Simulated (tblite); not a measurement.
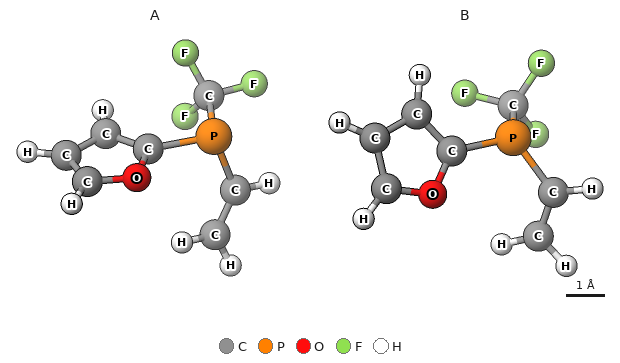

Two geometries of C$_{7}$H$_{6}$F$_{3}$OP, drawn at one scale. One is the start of a relaxation, the other its converged end. The picture is a ball-and-stick view, seen at a tilt.

Theory: GFN2-xTB geometry optimisation, gas phase (tblite). 

Which geometry has the lower energy?

Structure A is the relaxed one. Over 175 geometry steps the energy falls by 29.7 kcal/mol. The largest moves after the best rigid fit, 1.86 Å, are those of F and H atoms. Largest moves by element: H 1.86 Å, F 1.86 Å, C 1.01 Å, O 0.96 Å, P 0.57 Å. Some distances before and after: C–F 1.391 → 1.343 Å, C–O 1.315 → 1.355 Å, C–C 1.400 → 1.361 Å, C–C 1.380 → 1.413 Å. Bond angles that change, for instance: C–P–C 113.4° → 96.3°, P–C–O 128.4° → 113.4°, C–P–C 108.3° → 93.8°. Among other motions, torsion angles change about C–P by about 50°.

Time and hardware: the GFN2-xTB geometry optimisation behind this (18 atoms in its input) took 1.4 s (wall time) on one thread of Arm Neoverse V2, with a peak memory of 0.18 GiB. The host was shared with other jobs.
